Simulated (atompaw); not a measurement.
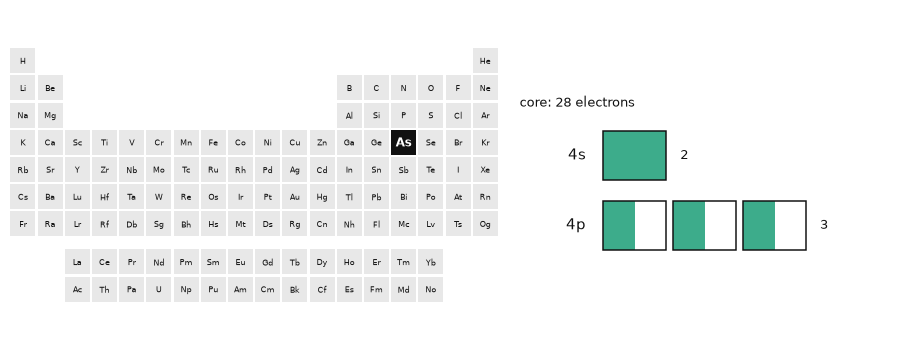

Fig. 1: Left, the place of arsenic in the periodic table; right, the valence shells of the reference configuration: a box for each of the 2l + 1 orbitals, shaded by the share of the shell that is filled, with the electron count at the right.

**Pseudopotential generation for As**

System: arsenic (As, Z = 33), core [Ar] 3d10, reference valence 4s2 4p3, valence charge 5.
Method: PAW (atompaw) potential, PBE, scalar-relativistic, made with atompaw 4.2.0.5.

Input:
```
As 33
GGA-PBE scalarrelativistic loggrid 1500 logderivrange -3 5 201
4 4 3 0 0 0
4 1 3
0 0 0
c
c
c
v
c
c
v
c
2
2.30 1.70 2.20 1.65
y
3.1
n
y
3.25
n
y
0.35
n
custom polynom gramschmidtortho besselshape
3 0 ultrasoft
1.35
1.35
2.30
2.30
2.30
```

The lines that ask for output files, and the closing END, are left off the end of the input.

Command:
```bash
atompaw < As.input > As.log
```

The program's output:
```
 Completed calculations for As (AE)

 Exchange-correlation type: GGA, Perdew-Burke-Ernzerhof

 Radial integration grid is logarithmic
 r0 =   2.5579037E-04 h =   8.4410822E-03   n =      1500 rmax =   8.0000000E+01

 Scalar relativistic calculation

 AEatom converged in  44 iterations
   nz     =  33.00
   delta  =       9.973323633594E-17

 All Electron Orbital energies:
  n  l      occupancy      energy
  1  0      2.0000000E+00 -8.6136952E+02
  2  0      2.0000000E+00 -1.0927484E+02
  3  0      2.0000000E+00 -1.3987206E+01
  4  0      2.0000000E+00 -1.0653065E+00
  2  1      6.0000000E+00 -9.5816696E+01
  3  1      6.0000000E+00 -9.8251152E+00
  4  1      3.0000000E+00 -3.8182663E-01
  3  2      1.0000000E+01 -2.9873931E+00

 Total energy
   Total                    :    -4521.61307781470441

 ---
 Completed calculations for As (SC)

 Exchange-correlation type: GGA, Perdew-Burke-Ernzerhof

 Radial integration grid is logarithmic
 r0 =   2.5579037E-04 h =   8.4410822E-03   n =      1500 rmax =   8.0000000E+01

 Scalar relativistic calculation

 SCatom converged in   2 iterations
   nz     =  33.00
   delta  =       7.049226355359E-17

 Valence Electron Orbital energies:
  n  l      occupancy      energy
   4  0      2.0000000E+00 -1.0653065E+00
   4  1      3.0000000E+00 -3.8182663E-01

 Total energy
   Total                    :    -4521.61307781481446
   Valence                  :     -175.64530392126750

 PAW parameters:
       lmax =            2
         rc =    2.3086536880942030
        irc =         1080
   rc_shape =    1.7036043846787690
    rc_vloc =    2.2132330134256661
    rc_core =    1.6609988455633384
   Vloc: Non norm-conserving form with l= 3;e=   0.0000E+00
   Projector type: polynomial pseudization + Gram-Schmidt ortho.
   Bessel compensation charge shape zeroed at   1.7036E+00

 Number of basis functions     5
 No.   n  nodes  l      Energy         Cp coeff         Occ
  1    4    3    0   -0.1065307E+01  0.1000000E+01  0.2000000E+01
  2  999    4    0    0.3100000E+01  0.3018021E+01  0.0000000E+00
  3    4    2    1   -0.3818266E+00  0.1000000E+01  0.3000000E+01
  4  999    3    1    0.3250000E+01  0.1403893E+00  0.0000000E+00
  5  999    1    2    0.3500000E+00  0.1000000E+01  0.0000000E+00

 Eigenvalues of overlap operator (in the basis of projectors):
    1        1.30360414E-01
    2        2.32240043E-01
    3        3.38762831E+00
    4        6.84005393E+00
    5        2.97577818E+06

 Orbital leakage outside PAW augmentation regions
   orb  is_core?  %out_of_sphere
   1 0    T          -0.00
   2 0    T           0.00
   3 0    T           0.00
   4 0    F          26.50
   2 1    T           0.00
   3 1    T           0.00
   4 1    F          52.27
   3 2    T           0.19

 Summary of PAW energies
   Total valence energy     :   -175.64531312682851
   Smooth energy            :     18.24825999444895
   One center               :   -193.89357312127746
   Smooth kinetic           :      5.18004304990183
   Vloc energy              :      0.74647494788715
   Smooth exch-corr         :     -4.97558556511522
   One-center xc            :   -162.23594919990890
```

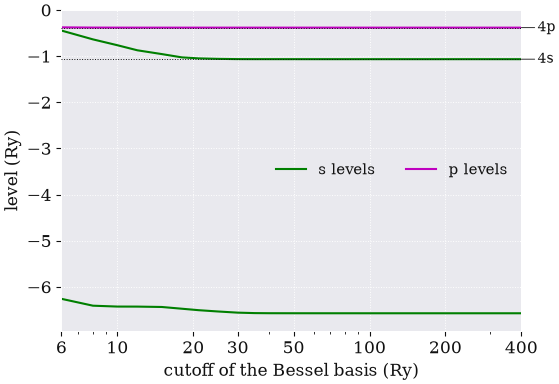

Fig. 2: The pseudo-atom Hamiltonian at the reference potential is diagonalised in spherical Bessel functions (20 bohr box) up to the cutoff. Curves: the lowest levels of each channel that holds a bound state. Dotted lines: the all-electron valence levels.

- Ghost states: ghost state below the valence levels: s at -89.4 eV. A ghost is a state of the pseudo-atom that lies below a valence level of its channel, or is bound in a channel without one, and matches no all-electron valence level; bound levels above the valence ones can be real empty states. In Ry: s -6.57.
- All-electron valence levels: 4s: -1.07 Ry; 4p: -0.38 Ry.
- Onset of the ghost: the lowest s curve lies clearly below the lowest valence level of its channel already at the lowest cutoff, 6 Ry, and ends at -6.57 Ry.

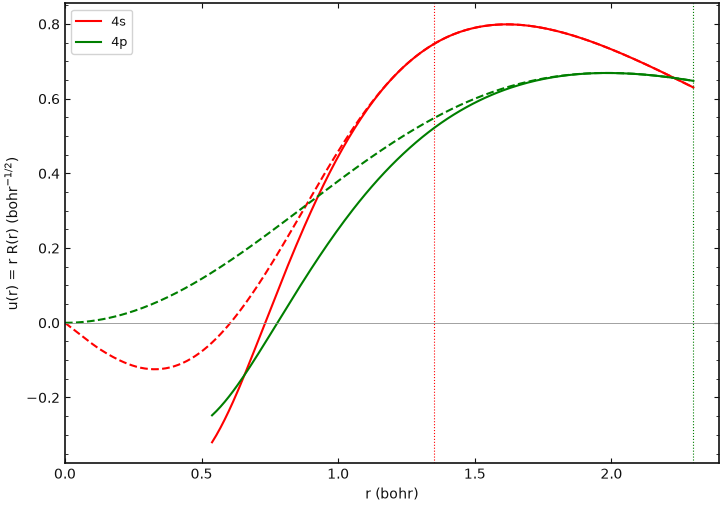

Fig. 3: Pseudo-waves (dashed) against the all-electron radial functions (solid). Dotted lines mark the matching radii. The innermost oscillations of some all-electron curves aren't drawn. Pseudo-waves: 4s has a node at about 0.6 bohr; 4p has no node. The node in 4s is a flaw: the lowest valence state of a channel should be nodeless.

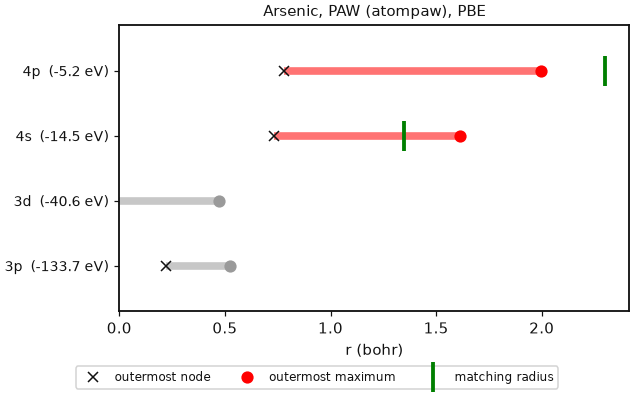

Fig. 4: Outer shells of the all-electron reference atom: each bar runs from the outermost node (or the nucleus) to the outermost maximum of u(r); the tick is the radius chosen for the pseudo-wave. Shells without a tick have no pseudo-wave of their own. Levels, nodes and maxima are from ld1.x, scalar-relativistic.

- Radii against the shells: 4s: 1.35 bohr, between node and maximum; 4p: 2.30 bohr, outside the maximum.

Results in brief:

- outcome: generated, with a ghost state
- cutoffs needed: 30 Ry and 50 Ry (the cutoffs, on a coarse ladder, from which the occupation-weighted sum of valence levels, in a spherical-Bessel basis at the reference potential, stays within 10 and 1 mRy of its value at 400 Ry); ghost states and empty shells don't enter this sum
- ghost test: ghost state below the valence levels: s at -89.4 eV (spherical-Bessel basis up to 400 Ry, 20 bohr box)
- lowest eigenvalue of the overlap operator S in a Bessel basis (separate test): 0.67 (p channel)
- overlap eigenvalues printed by atompaw (projector basis): 0.13, 0.232, 3.39, 6.84, 2.98e+06
- share of each valence orbital outside the PAW sphere: 4s 26 %, 4p 52 %
- range over which the phases arctan(r u′/u) at the test radius agree within 0.05 rad (a looser test near the poles than one of phase shifts): s: over the whole range computed; p: over the whole range computed; d: between about -2.8 and 3.8 Ry
- valence energy, all-electron and PAW: −175.6453 and −175.6453 Ry
- hardware: 1 CPU thread, shared host
- wall time: 7.3 s

Notes:

The potential has a bound ghost state, so it can't be used as it stands. The largest overlap eigenvalue is huge, which shows projectors of very large norm; these can arise where the partial waves of a channel are much alike inside the sphere.
